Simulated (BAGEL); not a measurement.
# B3LYP/6-31G(d) (density fitting with qzvpp-jkfit, spherical functions) run of C2H4BFN− (SMILES [BH3-]C(F)C#N)

Aim: the energy change on altering one bond length of C2H4BFN− at B3LYP/6-31G* (density fitting with qzvpp-jkfit, spherical functions), from 2 runs. 

The calculation is run with BAGEL 1.2.2.

## Step 1: The molecule

C2H4BFN−: 9 atoms, total charge -1, spin state singlet. SMILES: `[BH3-]C(F)C#N`. The shape is that of a GFN2-xTB optimisation.

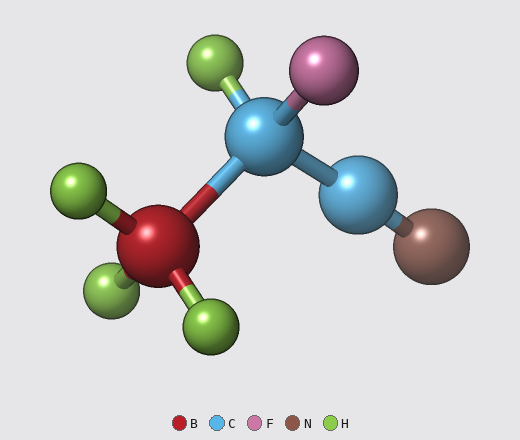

Viewed from a chosen angle; boron red, carbon blue, fluorine pink, nitrogen brown, hydrogen green.

## Step 2: The energy at B3LYP/6-31G(d) (density fitting with qzvpp-jkfit, spherical functions)

Input file job.json:

```json
{ "bagel": [

{
  "title": "molecule",
  "basis": "6-31gs.json",
  "df_basis": "qzvpp-jkfit",
  "angstrom": true,
  "geometry": [
    { "atom": "B", "xyz": [   -0.479790,   -0.930760,   -0.336810 ] },
    { "atom": "C", "xyz": [    0.457770,    0.225470,    0.455810 ] },
    { "atom": "F", "xyz": [    1.850390,   -0.003100,    0.350120 ] },
    { "atom": "C", "xyz": [    0.154470,    1.519770,   -0.043480 ] },
    { "atom": "N", "xyz": [   -0.136530,    2.548170,   -0.475450 ] },
    { "atom": "H", "xyz": [   -1.636410,   -0.637310,   -0.116920 ] },
    { "atom": "H", "xyz": [   -0.211420,   -2.003380,    0.152660 ] },
    { "atom": "H", "xyz": [   -0.243940,   -0.911650,   -1.519040 ] },
    { "atom": "H", "xyz": [    0.245470,    0.192800,    1.533130 ] }
  ]
},
{ "title": "ks", "xc_func": "b3lyp", "charge": -1 },
{ "title": "print", "file": "orbitals.molden", "orbitals": true }

]}
```

The basis set 6-31G* is read from a file made from the Basis Set Exchange's data (not shown).

Command:

```console
BAGEL_NUM_THREADS=1 BAGEL job.json > job.out
```

What it wrote:

```text
* using 1 threads per process

  ===============================================================
  ===============================================================

  *** Geometry ***

  { "atom" : "B", "xyz" : [     -0.906672,     -1.758881,     -0.636479 ] },
  { "atom" : "C", "xyz" : [      0.865060,      0.426077,      0.861356 ] },
  { "atom" : "F", "xyz" : [      3.496730,     -0.005858,      0.661631 ] },
  { "atom" : "C", "xyz" : [      0.291906,      2.871949,     -0.082165 ] },
  { "atom" : "N", "xyz" : [     -0.258004,      4.815343,     -0.898470 ] },
  { "atom" : "H", "xyz" : [     -3.092367,     -1.204341,     -0.220947 ] },
  { "atom" : "H", "xyz" : [     -0.399526,     -3.785840,      0.288486 ] },
  { "atom" : "H", "xyz" : [     -0.460980,     -1.722769,     -2.870570 ] },
  { "atom" : "H", "xyz" : [      0.463871,      0.364339,      2.897196 ] },

  Number of auxiliary basis functions:      451

  Since a DF basis is specified, we compute 2- and 3-index integrals:
    o Being stored without compression. Storage requirement is 0.022 GB

  Number of basis functions:       78
  Number of electrons      :       37

    * METHOD: MOLECULE                             0.18

  *** Kohn-Sham DFT ***

    * Removing 17519 points whose weight is below 1.00e-10
    * Grid points: 116635

  === Nuclear Repulsion ===
   145.6877727513

       - DIIS with orbital gradients will be used.

  === KS iteration (b3lyp / 6-31gs.json) ===
      0       -219.71055462          0.14290537           0.27
      1       -166.43718528          0.14736954           0.26
      2       -197.46683141          0.17127215           0.27
      3       -243.13289286          0.10749967           0.26
      4       -245.53587485          0.10333320           0.26
      5       -252.17002297          0.08741136           0.26
      6       -253.46146392          0.07848197           0.26
      7       -198.73733149          0.24722824           0.30
      8       -242.63356665          0.11973734           0.26
      9       -257.60288132          0.03253235           0.26
     10       -257.57324674          0.03435925           0.26
     11       -258.02406634          0.00891340           0.26
     12       -258.05863538          0.00416530           0.26
     13       -258.06336283          0.00222592           0.26
     14       -258.06513015          0.00028379           0.26
     15       -258.06515749          0.00005452           0.26
     16       -258.06515834          0.00003827           0.26
     17       -258.06515899          0.00000634           0.27
     18       -258.06515900          0.00000367           0.26
     19       -258.06515901          0.00000212           0.26
     20       -258.06515901          0.00000041           0.26
     21       -258.06515901          0.00000011           0.26
     22       -258.06515901          0.00000004           0.26
     23       -258.06515901          0.00000002           0.26
     24       -258.06515901          0.00000000           0.26
    * SCF iteration converged.

    * Permanent dipole moment:
           (   -1.021176,    -0.784552,    -1.000689) a.u.

    * METHOD: KS                                   7.04

    * METHOD: PRINT                                0.01

  ===============================================================
```

It took 7.5 s on 1 thread of Arm Neoverse V2, shared host; peak memory 0.42 GiB.

## Step 3: The distorted shape, same level

Input file calc.json:

```json
{ "bagel" : [

{
  "title" : "molecule",
  "basis" : "6-31gs.json",
  "df_basis" : "qzvpp-jkfit",
  "angstrom" : true,
  "geometry" : [
    { "atom" : "B", "xyz" : [   -0.309959,   -0.904625,   -1.198622 ] },
    { "atom" : "C", "xyz" : [    0.627601,    0.251605,   -0.406002 ] },
    { "atom" : "F", "xyz" : [    2.020221,    0.023035,   -0.511692 ] },
    { "atom" : "C", "xyz" : [    0.324301,    1.545905,   -0.905292 ] },
    { "atom" : "N", "xyz" : [    0.033301,    2.574305,   -1.337262 ] },
    { "atom" : "H", "xyz" : [   -1.466579,   -0.611175,   -0.978732 ] },
    { "atom" : "H", "xyz" : [   -0.041589,   -1.977245,   -0.709152 ] },
    { "atom" : "H", "xyz" : [   -0.074109,   -0.885515,   -2.380852 ] },
    { "atom" : "H", "xyz" : [    0.245470,    0.192800,    1.533130 ] }
  ]
},
{
  "title" : "ks",
  "xc_func" : "b3lyp",
  "charge" : -1
},
{
  "title" : "print",
  "file" : "orbitals.molden",
  "orbitals" : true
}

]}
```

The basis set 6-31G* is read from a file made from the Basis Set Exchange's data (not shown).

Command:

```console
BAGEL_NUM_THREADS=1 BAGEL calc.json > calc.out
```

What it wrote:

```text
* using 1 threads per process

  ===============================================================
  ===============================================================

  *** Geometry ***

  { "atom" : "B", "xyz" : [     -0.585738,     -1.709493,     -2.265067 ] },
  { "atom" : "C", "xyz" : [      1.185994,      0.475465,     -0.767233 ] },
  { "atom" : "F", "xyz" : [      3.817664,      0.043530,     -0.966958 ] },
  { "atom" : "C", "xyz" : [      0.612840,      2.921337,     -1.710754 ] },
  { "atom" : "N", "xyz" : [      0.062930,      4.864731,     -2.527059 ] },
  { "atom" : "H", "xyz" : [     -2.771433,     -1.154953,     -1.849535 ] },
  { "atom" : "H", "xyz" : [     -0.078592,     -3.736452,     -1.340103 ] },
  { "atom" : "H", "xyz" : [     -0.140046,     -1.673381,     -4.499158 ] },
  { "atom" : "H", "xyz" : [      0.463871,      0.364339,      2.897196 ] },

  Number of auxiliary basis functions:      451

  Since a DF basis is specified, we compute 2- and 3-index integrals:
    o Being stored without compression. Storage requirement is 0.022 GB

  Number of basis functions:       78
  Number of electrons      :       37

    * METHOD: MOLECULE                             0.18

  *** Kohn-Sham DFT ***

    * Removing 16702 points whose weight is below 1.00e-10
    * Grid points: 117452

  === Nuclear Repulsion ===
   142.8208523041

       - DIIS with orbital gradients will be used.

  === KS iteration (b3lyp / 6-31gs.json) ===
      0       -218.94829665          0.14033368           0.27
      1       -174.55895003          0.13992003           0.26
      2       -195.42295159          0.16463531           0.28
      3       -241.04393973          0.11415772           0.26
      4       -245.24923464          0.10755907           0.26
      5       -249.32750874          0.10670354           0.31
      6       -248.24038071          0.11147214           0.41
      7       -165.23885295          0.29255386           0.30
      8       -220.27039344          0.18796162           0.28
      9       -254.33387690          0.08515269           0.28
     10       -251.76378998          0.09733820           0.27
     11       -257.82230053          0.01464158           0.27
     12       -257.70184044          0.02235016           0.26
     13       -257.95268206          0.00377966           0.26
     14       -257.95604630          0.00262579           0.26
     15       -257.95881823          0.00064222           0.31
     16       -257.95901794          0.00037874           0.27
     17       -257.95905159          0.00024176           0.26
     18       -257.95907460          0.00004993           0.26
     19       -257.95907546          0.00002095           0.27
     20       -257.95907557          0.00001493           0.26
     21       -257.95907563          0.00000650           0.27
     22       -257.95907565          0.00000396           0.29
     23       -257.95907566          0.00000049           0.27
     24       -257.95907566          0.00000056           0.27
     25       -257.95907566          0.00000006           0.27
     26       -257.95907566          0.00000004           0.27
     27       -257.95907566          0.00000002           0.27
     28       -257.95907566          0.00000001           0.27
    * SCF iteration converged.

    * Permanent dipole moment:
           (   -1.126060,    -0.831092,    -0.177804) a.u.

    * METHOD: KS                                   8.56

    * METHOD: PRINT                                0.01

  ===============================================================
```

Run time: 9 s. Hardware: 1 thread of Arm Neoverse V2, shared host; peak memory 0.42 GiB.

## Step 4: What came out

Level: B3LYP/6-31G* (density fitting with qzvpp-jkfit, spherical functions).

```
                                                              quantity          value
                                             first shape: total energy  -258.06516 Eh
                                              first shape: HOMO energy       -2.19 eV
                                              first shape: LUMO energy        5.10 eV
    first shape: HOMO–LUMO gap (to an unbound level, set by the basis)        7.30 eV
                                         distorted shape: total energy  -257.95908 Eh
                                          distorted shape: HOMO energy       -2.20 eV
                                          distorted shape: LUMO energy        2.35 eV
distorted shape: HOMO–LUMO gap (to an unbound level, set by the basis)        4.56 eV
     energy change with the C2–H9 bond stretched from 1.099 to 1.977 Å       2.887 eV
```

**Reading.** With the C2–H9 bond stretched from 1.099 to 1.977 Å the energy rises by 2.89 eV (279 kJ/mol). The first shape isn't relaxed at this level, so the change isn't measured from a minimum.
